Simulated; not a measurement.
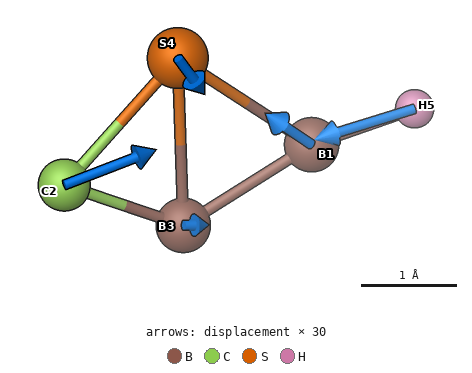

This is a relaxation of CHB$_{2}$S (charge +1). The starting structure is drawn; blue arrows show the displacements, magnified 30 times. The two geometries are superimposed by the best rigid fit.

The picture is a ball-and-stick view, seen at a tilt.



Theory: RKS PBE0-D4/def2-TZVP.

Input file:
```yaml
crystal:
  periodic: [false, false, false]
  atoms:
    - {symbol: B, position_ang: [-0.474632, 0.528876, -0.596731]}
    - {symbol: C, position_ang: [0.646833, -1.438017, 1.117353]}
    - {symbol: B, position_ang: [-0.273708, -0.969361, -0.015302]}
    - {symbol: S, position_ang: [0.826814, 0.331580, 0.889720]}
    - {symbol: H, position_ang: [-0.817730, 1.500358, -1.211550]}
basis:
  gaussian: {orbitals: def2-TZVP}
total_charge: 1
hamiltonian: {xc: pbe0, dispersion: d4}
relax: {f_tol: 0.005, max_steps: 200}
```

Run as
```bash
dft run in.yaml --threads 2 --pin off --events-out ev --progress --plain --max-ram 4352MiB
```

**What did the optimiser do to the structure, and how much energy did it gain?**

After 5 accepted moves (6 points after the start) the energy has fallen by 0.034 eV. The largest force component goes from 0.68 to 0.00078 eV/Å. The line search rejected the trial step at point 4 of the run, counted from 0. The largest move after the best rigid fit is that of H5, 0.039 Å. By element the largest moves are H 0.039 Å, C 0.036 Å, B 0.024 Å, S 0.019 Å. Among the contacts that change: B1–S4 1.986 → 1.943 Å, C2–S4 1.793 → 1.759 Å, B1–H5 1.200 → 1.177 Å, B1–B3 1.620 → 1.601 Å.

The PBE0-D4/def2-TZVP run behind this (5 atoms in its input) took 17 s of wall time on 2 threads of Arm Neoverse V2. The host was shared, so the time is rough. The program was a development build.
